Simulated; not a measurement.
# Sc2AsP: how the settings move a single-point run

Question: which choices in the input matter for Sc2AsP? The cell is built on a prototype (ordering on rocksalt) and needn't be the phase found in nature.

Computed with an electronic-structure code (reference: DFT, PBE, plane waves, PAW, unless a step's input says otherwise).

2 further runs of the same task are left out: 1 for a known fault of the program, 1 that didn't finish.

## Step 1: Starting point

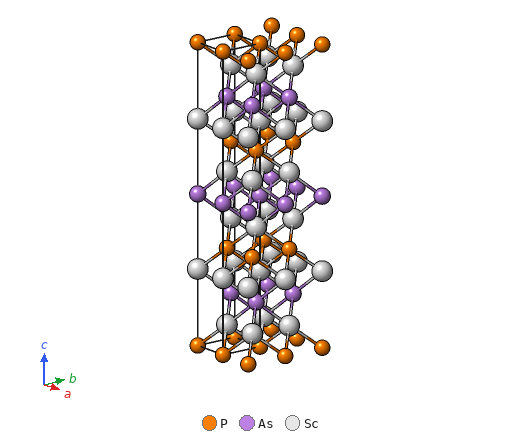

Start, viewed slightly off an axis; phosphorus orange, arsenic purple, scandium white. 2×2×1 cells are drawn. Atoms on the faces are drawn again on the opposite ones. The cell drawn here is the conventional one.

Coordinates:

```xyz
4
Lattice="1.9064 1.1007 6.2397 -1.9064 1.1007 6.2397 0.0000 -2.2013 6.2397" Properties=species:S:1:pos:R:3 pbc="T T T"
P     1.9064    1.1007    6.2397
As    0.0000    0.0000    9.3596
Sc    0.0000    0.0000    4.7268
Sc    0.0000    0.0000   13.9924
```

## Step 2: The reference run

File input.yaml:

```yaml
crystal:
  lattice:
    - [1.9064048305, 1.1006633421, 6.2397243366]
    - [-1.9064048305, 1.1006633421, 6.2397243366]
    - [0.0, -2.2013266842, 6.2397243366]
  atoms:
    - { symbol: P, position: [1.0, 0.0, 0.0] }
    - { symbol: As, position: [0.5, 0.5, 0.5] }
    - { symbol: Sc, position: [0.2525091727, 0.2525091727, 0.2525091727] }
    - { symbol: Sc, position: [0.7474908273, 0.7474908273, 0.7474908273] }
kpoints:
  mp_grid: { grid: [6, 6, 6] }
hamiltonian:
  xc: pbe
scf:
  occupations: { method: fermi_dirac, width: 0.02 }
  n_extra_bands: 5
output:
  forces: true
  stress: true
  eigenvalues: true
  write_density: true
  write_potential: true
  elf: true
  volumetric_format: npy
```

Run with:

```
$ dft run input.yaml --threads 4 --pin off --max-ram 3686MiB --backend cpu --events-out ev --progress --plain --runs-dir out
```

Log:

```text
Warning: RAYON_NUM_THREADS=4 ignored (pool sized by the plan → 4); use --threads N
basis.fft_grid_basis auto: the FFT boxes are laid along the combinations [[1, -1, 0], [0, 1, 0], [0, -1, 1]] of the cell's own vectors, 3.813, 6.617 and 3.813 Å long. The dense box has 27×45×27 points. Along the cell's own vectors, as sized, it would have 45×45×45, 2.78 times as many. Of the 12 symmetry operations that the crystal satisfies within crystal.symmetry.tolerance (time reversal apart; of a slab, those that keep its plane) the dense box along the cell's own vectors carries 12, and the one as laid loses 8 of those. basis.fft_grid_basis: typed keeps the cell's own vectors: state it where this run's energies or levels are differenced outside the engine with another run's, or held beside a run that keeps those vectors. Those combinations have planes normal to reciprocal vector 3, as the cell's own vectors have. Each planar average written beside output.write_density, output.write_potential has a row for each plane of the box: 27. The volumetric files lie along those combinations, not along the cell's own vectors: a cube or XSF file states them, and fields.json those of NumPy files.
scf.n_extra_bands = 5 over 21 filled bands (N_el = 42.0): the run solves 26 bands
Engine: dft, aarch64-unknown-linux-gnu
Pseudopotentials: kind: paw
Pseudopotential: P, paw, valence charge 5, recommended cutoff 420 eV (normal), P.paw
Pseudopotential: As, paw, valence charge 15, recommended cutoff 420 eV (normal), As.paw
Pseudopotential: Sc, paw, valence charge 11, recommended cutoff 420 eV (normal), Sc.paw
Functional definition: PBE
  parameter kappa = 0.804
  parameter beta = 0.06672455060314922
  exchange = pbe_x(kappa = kappa, mu = beta*pi^2/3)
  correlation = pbe_c(beta = beta)
Crystal: 4 atoms, lattice volume = 78.557 Å³
Basis set: ecut = 420 eV, 1527 PW (Γ), FFT grids on a1−a2, a2, −a2+a3, exchange–correlation on 54×90×54 points (8 copies of the dense FFT grid, shifted against one another)
Bands: 26, of which v1, the nominal top of the filled ones, is band 21 counted from 1 (20 counted from 0)
Symmetry: 12 space group operations
Space group: R-3m (ITA 166), of the structure as read, at distance tolerance 4.3e-5 Å
k-points: 32 of 216
Non-local potential: P, projectors of the file, l = 0: 2, l = 1: 2, l = 2: 2
Non-local potential: As, projectors of the file, l = 0: 2, l = 1: 2, l = 2: 3, l = 3: 1
Non-local potential: Sc, projectors of the file, l = 0: 3, l = 1: 2, l = 2: 3, l = 3: 1
PAW form: soft (Blöchl's): semilocal exchange-correlation on the pseudo side does not see the compensation charge
PAW one-centre angular grid: P, 110 points (default); XC on 64 Gauss nodes
PAW one-centre angular grid: As, 590 points (default); XC on 64 Gauss nodes
PAW one-centre angular grid: Sc, 590 points (default); XC on 64 Gauss nodes
Initial density: superposition of atomic densities (neutral atoms: chi_scale 0, normalization atom), corrected by the library's trained network
Initial wavefunctions: pseudopotential atomic-orbital guess
Functional: x = pbe(κ = 0.804, μ = 0.2195149727645171), c = pbe(β = 0.06672455060314922)
SCF iter   1: F=—  HF=-9889.221003 eV  |F-HF|=—  |Δ(HF+E_count)|=         —  Δρ=8.68e-4  dr2=5.24e-4  ethr=1.77e-3  ⟨swp⟩=6.6  Hψ=3526  notcnv=0
preconditioner: auto → Resta (q_TF=auto, 2.458 Å⁻¹)  ε∞=7.9  [insulator: Δε(μ)=0.148 eV  Ē_g=6.380 eV  σ=0.020 eV  W_gap=0.94  n_scr=22 (ndim 8)  ℏωp=16.8 eV  f_vac=0.000  D(μ)=0.11/eV (n_scr^D=0)  ε∞_Penn≈7.9]
SCF iter   2: F=—  HF=-9889.220526 eV  |F-HF|=—  |Δ(HF+E_count)|=   4.77e-4  Δρ=5.04e-4  dr2=1.60e-4  ethr=1.25e-6  ⟨swp⟩=2.9  Hψ=1883  notcnv=0  defer=11
SCF iter   3: F=—  HF=-9889.220584 eV  |F-HF|=—  |Δ(HF+E_count)|=   5.77e-5  Δρ=1.77e-4  dr2=4.07e-5  ethr=3.81e-7  ⟨swp⟩=2.0  Hψ=1408  notcnv=0  defer=11
SCF iter   4: F=—  HF=-9889.220539 eV  |F-HF|=—  |Δ(HF+E_count)|=   4.46e-5  Δρ=5.90e-5  dr2=3.26e-6  ethr=9.68e-8  ⟨swp⟩=2.0  Hψ=1408  notcnv=0  defer=11
SCF iter   5: F=—  HF=-9889.220538 eV  |F-HF|=—  |Δ(HF+E_count)|=   1.65e-6  Δρ=2.34e-5  dr2=3.33e-7  ethr=7.76e-9  ⟨swp⟩=2.0  Hψ=1408  notcnv=0  defer=11
SCF iter   6: F=—  HF=-9889.220538 eV  |F-HF|=—  |Δ(HF+E_count)|=   2.20e-7  Δρ=7.60e-6  dr2=5.45e-8  ethr=2.38e-10  ⟨swp⟩=11.2  Hψ=5809  notcnv=0
SCF iter   7: F=-9889.220538 eV  HF=-9889.220538 eV  |F-HF|=9.91e-10  |Δ(HF+E_count)|=   5.97e-8  Δρ=2.11e-6  dr2=2.36e-9  ethr=1.30e-10  ⟨swp⟩=7.8  Hψ=4923  notcnv=0
SCF 1 converged in 7 iterations: F = -9889.220538 eV  dr2 = 2.36e-9
SCF converged after 7 iterations
Free energy (F): -9889.220538 eV
Harris-Foulkes:  -9889.220538 eV  (|F-HF|=9.91e-10)
Internal energy: -9889.220296 eV  (E = F + TS)
E sigma→0 (E₀):  -9889.220417 eV
Entropy (-TS):   -0.000242 eV (-0.060 meV/atom)
Fermi energy:    10.246743 eV
--- Per-component energies (eV) ---
  E_band       = -511.710990
  E_kinetic    = 699.617989
  E_local      = -3594.597552  (includes V_loc(G=0)·N_el)
  E_nonlocal   = -474.087205
  E_hartree    = 1633.577613
  E_xc         = -353.225844
  E_vxc        = -403.505464  (∫ρ·V_xc dr)
  E_paw        = -4314.673826  (= ΣΔE_a)
  E_vpaw       = -6.296083  (= ΣTr[D̂ρ^β])
  E_aug_tail   = 0.000030  (compensation charges beyond the density's cutoff)
  E_ewald      = -3485.831501
  E_smearing   = -0.000242  (= −TS)
  E_closure    = -0.000000  (closes the sum)
  Σ components = -9889.220538   (vs F -9889.220538, Δ=0.00e0)
--- Forces (eV/Å), atoms counted from 1 ---
  atom   1  P      0.00000000     0.00000000     0.00000000
  atom   2  As     0.00000000     0.00000000     0.00000000
  atom   3  Sc     0.00000000     0.00000000     0.08393039
  atom   4  Sc     0.00000000    -0.00000000    -0.08393039
  max |Σ_I F_I| component: 1.05e-30 eV/Å
--- Stress (GPa, compression-positive) ---
        0.250905       0.000000       0.000000
        0.000000       0.250905      -0.000000
        0.000000      -0.000000      -0.301842
  P = ⅓ Tr σ = 0.0667 GPa (0.667 kbar)
--- Band table (eV; the first three rows and the last of 32) ---
  k-point 0: bands = ["-39.0553", "-39.0463", "-24.1509", "-24.1509", "-24.1338", "-24.1315", "-24.1315", "-17.7565", "-17.6533", "-17.6533", "-17.6481", "-17.6452", "-17.6452", "-1.0314", "0.8153", "5.5582", "8.4124", "8.4124", "11.2147", "11.2786", "11.2786", "11.4295", "11.4295", "11.4314", "11.8323", "11.8323"]
  k-point 1: bands = ["-39.0532", "-39.0455", "-24.1508", "-24.1507", "-24.1335", "-24.1316", "-24.1311", "-17.7450", "-17.6737", "-17.6663", "-17.6574", "-17.6502", "-17.6502", "-0.7302", "0.8296", "5.9610", "8.0220", "8.4826", "9.1401", "9.9600", "10.1453", "11.3820", "11.9356", "12.4160", "12.8285", "12.8706"]
  k-point 2: bands = ["-39.0487", "-39.0443", "-24.1507", "-24.1504", "-24.1331", "-24.1314", "-24.1301", "-17.7190", "-17.7113", "-17.7071", "-17.6653", "-17.6615", "-17.6606", "-0.0209", "0.9018", "6.7573", "7.2037", "7.3161", "8.6032", "8.7973", "9.3303", "11.3692", "12.2541", "12.5976", "13.0269", "13.1844"]
  k-point 31: bands = ["-39.0519", "-39.0497", "-24.1509", "-24.1509", "-24.1338", "-24.1315", "-24.1315", "-17.7110", "-17.6945", "-17.6527", "-17.6527", "-17.6457", "-17.6457", "-0.5244", "-0.0145", "7.6761", "7.9070", "9.0211", "9.0211", "9.4526", "9.4526", "12.0167", "12.0167", "12.2966", "12.2966", "12.3169"]
```

It took 1.9 s on 4 threads of Arm Neoverse V1, shared host; peak memory 0.43 GiB.

## Step 3: Changed: accuracy low

input.yaml, as its differences from that of step 2:

```diff
@@ -21,5 +21,2 @@
   eigenvalues: true
-  write_density: true
-  write_potential: true
-  elf: true
-  volumetric_format: npy
+accuracy: low
```

Run with:

```
$ dft run input.yaml --threads 4 --pin off --max-ram 3686MiB --backend cpu --events-out ev --progress --plain --runs-dir out
```

Log:

```text
Warning: RAYON_NUM_THREADS=4 ignored (pool sized by the plan → 4); use --threads N
basis.fft_grid_basis auto: the FFT boxes are laid along the combinations [[1, 0, -1], [0, 1, -1], [0, 0, 1]] of the cell's own vectors, 3.813, 3.813 and 6.617 Å long. The dense box has 27×27×45 points. Along the cell's own vectors, as sized, it would have 45×45×45, 2.78 times as many. Of the 12 symmetry operations that the crystal satisfies within crystal.symmetry.tolerance (time reversal apart; of a slab, those that keep its plane) the dense box along the cell's own vectors carries 12, and the one as laid loses 8 of those. basis.fft_grid_basis: typed keeps the cell's own vectors: state it where this run's energies or levels are differenced outside the engine with another run's, or held beside a run that keeps those vectors.
scf.n_extra_bands = 5 over 21 filled bands (N_el = 42.0): the run solves 26 bands
[... 10 set-up lines as earlier in the session ...]
Crystal: 4 atoms, lattice volume = 78.557 Å³
Basis set: ecut = 420 eV, 1527 PW (Γ), FFT grids on a1−a3, a2−a3, a3, exchange–correlation on 54×54×90 points (8 copies of the dense FFT grid, shifted against one another)
Bands: 26, of which v1, the nominal top of the filled ones, is band 21 counted from 1 (20 counted from 0)
[... 2 set-up lines as earlier in the session ...]
k-points: 32 of 216
[... 10 set-up lines as earlier in the session ...]
SCF iter   1: F=—  HF=-9889.221157 eV  |F-HF|=—  |Δ(HF+E_count)|=         —  Δρ=8.58e-4  dr2=5.09e-4  ethr=1.77e-3  ⟨swp⟩=6.7  Hψ=3478  notcnv=0
preconditioner: auto → Resta (q_TF=auto, 2.458 Å⁻¹)  ε∞=7.9  [insulator: Δε(μ)=0.148 eV  Ē_g=6.380 eV  σ=0.020 eV  W_gap=0.94  n_scr=22 (ndim 8)  ℏωp=16.8 eV  f_vac=0.000  D(μ)=0.11/eV (n_scr^D=0)  ε∞_Penn≈7.9]
SCF iter   2: F=—  HF=-9889.220517 eV  |F-HF|=—  |Δ(HF+E_count)|=   6.40e-4  Δρ=5.02e-4  dr2=1.67e-4  ethr=1.21e-6  ⟨swp⟩=3.0  Hψ=1699  notcnv=0  defer=15
SCF iter   3: F=—  HF=-9889.220570 eV  |F-HF|=—  |Δ(HF+E_count)|=   5.34e-5  Δρ=8.52e-5  dr2=1.22e-5  ethr=3.97e-7  ⟨swp⟩=2.0  Hψ=1408  notcnv=0  defer=15
SCF iter   4: F=—  HF=-9889.220538 eV  |F-HF|=—  |Δ(HF+E_count)|=   3.25e-5  Δρ=3.39e-5  dr2=9.72e-7  ethr=2.90e-8  ⟨swp⟩=2.0  Hψ=1408  notcnv=0  defer=15
SCF iter   5: F=—  HF=-9889.220538 eV  |F-HF|=—  |Δ(HF+E_count)|=   6.09e-8  Δρ=1.79e-5  dr2=1.68e-7  ethr=2.31e-9  ⟨swp⟩=2.0  Hψ=1411  notcnv=0  defer=15
SCF iter   6: F=-9889.220538 eV  HF=-9889.220538 eV  |F-HF|=9.29e-9  |Δ(HF+E_count)|=   1.16e-7  Δρ=4.32e-6  dr2=1.88e-8  ethr=2.38e-10  ⟨swp⟩=7.7  Hψ=3249  notcnv=0
SCF 1 converged in 6 iterations: F = -9889.220538 eV  dr2 = 1.88e-8
SCF converged after 6 iterations
Free energy (F): -9889.220538 eV
Harris-Foulkes:  -9889.220538 eV  (|F-HF|=9.29e-9)
Internal energy: -9889.220296 eV  (E = F + TS)
E sigma→0 (E₀):  -9889.220417 eV
Entropy (-TS):   -0.000242 eV (-0.060 meV/atom)
Fermi energy:    10.246733 eV
--- Per-component energies (eV) ---
  E_band       = -511.712391
  E_kinetic    = 699.618349
  E_local      = -3594.600382  (includes V_loc(G=0)·N_el)
  E_nonlocal   = -474.086109
  E_hartree    = 1633.579401
  E_xc         = -353.225569
  E_vxc        = -403.505125  (∫ρ·V_xc dr)
  E_paw        = -4314.674515  (= ΣΔE_a)
  E_vpaw       = -6.296595  (= ΣTr[D̂ρ^β])
  E_aug_tail   = 0.000030  (compensation charges beyond the density's cutoff)
  E_ewald      = -3485.831501
  E_smearing   = -0.000242  (= −TS)
  E_closure    = -0.000000  (closes the sum)
  Σ components = -9889.220538   (vs F -9889.220538, Δ=0.00e0)
--- Forces (eV/Å), atoms counted from 1 ---
  atom   1  P      0.00000000     0.00000000     0.00000000
  atom   2  As     0.00000000     0.00000000     0.00000000
  atom   3  Sc     0.00000000     0.00000000     0.08391954
  atom   4  Sc     0.00000000    -0.00000000    -0.08391954
  max |Σ_I F_I| component: 0.00e0 eV/Å
--- Stress (GPa, compression-positive) ---
        0.250770       0.000000       0.000000
        0.000000       0.250770      -0.000000
        0.000000      -0.000000      -0.301983
  P = ⅓ Tr σ = 0.0665 GPa (0.665 kbar)
--- Band table (eV; the first three rows and the last of 32) ---
  k-point 0: bands = ["-39.0554", "-39.0464", "-24.1509", "-24.1509", "-24.1338", "-24.1315", "-24.1315", "-17.7565", "-17.6534", "-17.6534", "-17.6482", "-17.6452", "-17.6452", "-1.0314", "0.8153", "5.5582", "8.4124", "8.4124", "11.2148", "11.2786", "11.2786", "11.4294", "11.4294", "11.4313", "11.8322", "11.8322"]
  k-point 1: bands = ["-39.0533", "-39.0456", "-24.1508", "-24.1507", "-24.1335", "-24.1316", "-24.1311", "-17.7451", "-17.6738", "-17.6664", "-17.6575", "-17.6503", "-17.6503", "-0.7302", "0.8296", "5.9610", "8.0220", "8.4826", "9.1401", "9.9600", "10.1453", "11.3820", "11.9356", "12.4159", "12.8285", "12.8705"]
  k-point 2: bands = ["-39.0488", "-39.0444", "-24.1507", "-24.1504", "-24.1331", "-24.1314", "-24.1301", "-17.7191", "-17.7114", "-17.7072", "-17.6654", "-17.6616", "-17.6607", "-0.0209", "0.9018", "6.7573", "7.2037", "7.3161", "8.6032", "8.7973", "9.3303", "11.3692", "12.2540", "12.5976", "13.0268", "13.1843"]
  k-point 31: bands = ["-39.0520", "-39.0498", "-24.1509", "-24.1509", "-24.1338", "-24.1315", "-24.1315", "-17.7110", "-17.6946", "-17.6528", "-17.6528", "-17.6458", "-17.6458", "-0.5244", "-0.0145", "7.6761", "7.9070", "9.0211", "9.0211", "9.4526", "9.4526", "12.0166", "12.0166", "12.2965", "12.2965", "12.3169"]
```

Run time: 1.1 s. Hardware: 4 threads of Arm Neoverse V1, shared host; peak memory 0.42 GiB.

The changed input (accuracy level) leaves the energy the same to the digits printed.

## Step 4: A further run, with the input changed

input.yaml, as its differences from that of step 2:

```diff
@@ -16,3 +16,3 @@
   occupations: { method: fermi_dirac, width: 0.02 }
-  n_extra_bands: 5
+  n_extra_bands: 0
 output:
@@ -21,5 +21 @@
   eigenvalues: true
-  write_density: true
-  write_potential: true
-  elf: true
-  volumetric_format: npy
```

Run with:

```
$ dft run input.yaml --threads 4 --pin off --max-ram 3686MiB --backend cpu --events-out ev --progress --plain --runs-dir out
```

Log:

```text
Error: inconsistent input (scf.n_extra_bands, scf.occupations.method): n_bands = 21 leaves no empty band above the 21 bands per channel that the deck's 42 electrons occupy, and the occupations search for the Fermi level (a smearing at a finite width, or tetrahedra): a level found among occupied bands alone can fill a metal as an insulator; raise scf.n_extra_bands until at least 22 bands are solved (omitted, it auto-derives to 26) (see scf.n_extra_bands in the input reference)
```

Wall time 0.04 s (4 threads of Arm Neoverse V1, shared host); peak memory 0.08 GiB.

## Step 5: Reading the log

The program refused the input before any cycle. Its message: «inconsistent input (scf.n_extra_bands, scf.occupations.method): n_bands = 21 leaves no empty band above the 21 bands per channel that the deck's 42 electrons occupy ...»

In the input, scf.n_extra_bands is 0. The band count leaves no room above the highest filled state.

What to do: set scf.n_extra_bands to 5.

## Step 6: Variant: ecutwfc 750

input.yaml, as its differences from that of step 2:

```diff
@@ -21,5 +21,3 @@
   eigenvalues: true
-  write_density: true
-  write_potential: true
-  elf: true
-  volumetric_format: npy
+basis:
+  ecutwfc: 750
```

Run with:

```
$ dft run input.yaml --threads 4 --pin off --max-ram 3686MiB --backend cpu --events-out ev --progress --plain --runs-dir out
```

Log:

```text
Warning: RAYON_NUM_THREADS=4 ignored (pool sized by the plan → 4); use --threads N
basis.fft_grid_basis auto: the FFT boxes are laid along the combinations [[1, 0, -1], [0, 1, -1], [0, 0, 1]] of the cell's own vectors, 3.813, 3.813 and 6.617 Å long. The dense box has 36×36×60 points. Along the cell's own vectors, as sized, it would have 60×60×60, 2.78 times as many. Of the 12 symmetry operations that the crystal satisfies within crystal.symmetry.tolerance (time reversal apart; of a slab, those that keep its plane) the dense box along the cell's own vectors carries 12, and the one as laid loses 8 of those. basis.fft_grid_basis: typed keeps the cell's own vectors: state it where this run's energies or levels are differenced outside the engine with another run's, or held beside a run that keeps those vectors.
scf.n_extra_bands = 5 over 21 filled bands (N_el = 42.0): the run solves 26 bands
[... 10 set-up lines as earlier in the session ...]
Crystal: 4 atoms, lattice volume = 78.557 Å³
Basis set: ecut = 750 eV, 3687 PW (Γ), FFT grids on a1−a3, a2−a3, a3, exchange–correlation on 72×72×120 points (8 copies of the dense FFT grid, shifted against one another)
Bands: 26, of which v1, the nominal top of the filled ones, is band 21 counted from 1 (20 counted from 0)
[... 2 set-up lines as earlier in the session ...]
k-points: 32 of 216
[... 10 set-up lines as earlier in the session ...]
SCF iter   1: F=—  HF=-9889.223689 eV  |F-HF|=—  |Δ(HF+E_count)|=         —  Δρ=8.84e-4  dr2=5.15e-4  ethr=1.77e-3  ⟨swp⟩=6.6  Hψ=3541  notcnv=0
preconditioner: auto → Resta (q_TF=auto, 2.458 Å⁻¹)  ε∞=7.9  [insulator: Δε(μ)=0.148 eV  Ē_g=6.380 eV  σ=0.020 eV  W_gap=0.94  n_scr=22 (ndim 8)  ℏωp=16.8 eV  f_vac=0.000  D(μ)=0.11/eV (n_scr^D=0)  ε∞_Penn≈7.9]
SCF iter   2: F=—  HF=-9889.223198 eV  |F-HF|=—  |Δ(HF+E_count)|=   4.92e-4  Δρ=5.15e-4  dr2=1.72e-4  ethr=1.23e-6  ⟨swp⟩=2.9  Hψ=1729  notcnv=0  defer=16
SCF iter   3: F=—  HF=-9889.223248 eV  |F-HF|=—  |Δ(HF+E_count)|=   5.06e-5  Δρ=7.39e-5  dr2=8.75e-6  ethr=4.09e-7  ⟨swp⟩=2.0  Hψ=1031  notcnv=0  defer=16
SCF iter   4: F=—  HF=-9889.223216 eV  |F-HF|=—  |Δ(HF+E_count)|=   3.25e-5  Δρ=2.93e-5  dr2=7.03e-7  ethr=2.08e-8  ⟨swp⟩=2.0  Hψ=1408  notcnv=0  defer=16
SCF iter   5: F=—  HF=-9889.223215 eV  |F-HF|=—  |Δ(HF+E_count)|=   5.34e-7  Δρ=1.73e-5  dr2=1.55e-7  ethr=1.67e-9  ⟨swp⟩=2.0  Hψ=1409  notcnv=0  defer=16
SCF iter   6: F=-9889.223215 eV  HF=-9889.223215 eV  |F-HF|=9.47e-9  |Δ(HF+E_count)|=   1.15e-7  Δρ=4.24e-6  dr2=1.78e-8  ethr=2.38e-10  ⟨swp⟩=8.3  Hψ=3249  notcnv=0
SCF 1 converged in 6 iterations: F = -9889.223215 eV  dr2 = 1.78e-8
SCF converged after 6 iterations
Free energy (F): -9889.223215 eV
Harris-Foulkes:  -9889.223215 eV  (|F-HF|=9.47e-9)
Internal energy: -9889.222974 eV  (E = F + TS)
E sigma→0 (E₀):  -9889.223094 eV
Entropy (-TS):   -0.000242 eV (-0.060 meV/atom)
Fermi energy:    10.246530 eV
--- Per-component energies (eV) ---
  E_band       = -511.754935
  E_kinetic    = 699.599498
  E_local      = -3594.644723  (includes V_loc(G=0)·N_el)
  E_nonlocal   = -473.997962
  E_hartree    = 1633.627764
  E_xc         = -353.221567
  E_vxc        = -403.501372  (∫ρ·V_xc dr)
  E_paw        = -4314.754480  (= ΣΔE_a)
  E_vpaw       = -6.463396  (= ΣTr[D̂ρ^β])
  E_aug_tail   = -0.000003  (compensation charges beyond the density's cutoff)
  E_ewald      = -3485.831501
  E_smearing   = -0.000242  (= −TS)
  E_closure    = 0.000000  (closes the sum)
  Σ components = -9889.223215   (vs F -9889.223215, Δ=0.00e0)
--- Forces (eV/Å), atoms counted from 1 ---
  atom   1  P      0.00000000     0.00000000     0.00000000
  atom   2  As     0.00000000     0.00000000     0.00000000
  atom   3  Sc     0.00000000     0.00000000     0.08379724
  atom   4  Sc     0.00000000    -0.00000000    -0.08379724
  max |Σ_I F_I| component: 1.39e-17 eV/Å
--- Stress (GPa, compression-positive) ---
        0.247300       0.000000       0.000000
        0.000000       0.247300      -0.000000
        0.000000      -0.000000      -0.305510
  P = ⅓ Tr σ = 0.0630 GPa (0.630 kbar)
--- Band table (eV; the first three rows and the last of 32) ---
  k-point 0: bands = ["-39.0560", "-39.0470", "-24.1543", "-24.1543", "-24.1372", "-24.1349", "-24.1349", "-17.7568", "-17.6536", "-17.6536", "-17.6484", "-17.6455", "-17.6455", "-1.0316", "0.8151", "5.5580", "8.4123", "8.4123", "11.2145", "11.2784", "11.2784", "11.4292", "11.4292", "11.4311", "11.8318", "11.8318"]
  k-point 1: bands = ["-39.0540", "-39.0462", "-24.1542", "-24.1541", "-24.1369", "-24.1350", "-24.1345", "-17.7453", "-17.6740", "-17.6666", "-17.6577", "-17.6505", "-17.6505", "-0.7304", "0.8293", "5.9607", "8.0218", "8.4824", "9.1399", "9.9598", "10.1451", "11.3817", "11.9353", "12.4157", "12.8283", "12.8703"]
  k-point 2: bands = ["-39.0495", "-39.0450", "-24.1541", "-24.1538", "-24.1365", "-24.1348", "-24.1335", "-17.7193", "-17.7116", "-17.7074", "-17.6656", "-17.6618", "-17.6609", "-0.0211", "0.9015", "6.7571", "7.2035", "7.3159", "8.6030", "8.7971", "9.3301", "11.3690", "12.2538", "12.5973", "13.0266", "13.1841"]
  k-point 31: bands = ["-39.0526", "-39.0505", "-24.1543", "-24.1543", "-24.1372", "-24.1349", "-24.1349", "-17.7112", "-17.6948", "-17.6530", "-17.6530", "-17.6460", "-17.6460", "-0.5245", "-0.0149", "7.6759", "7.9068", "9.0209", "9.0209", "9.4525", "9.4525", "12.0164", "12.0164", "12.2963", "12.2963", "12.3167"]
```

Run time: 2.1 s. Hardware: 4 threads of Arm Neoverse V1, shared host; peak memory 0.56 GiB.

Changing the cutoff moves the energy by -0.7 meV/atom. More plane waves (750 against 420 eV) lower the energy, so the reference carries about that much basis error.

(Part 1 of 2 ends here.)
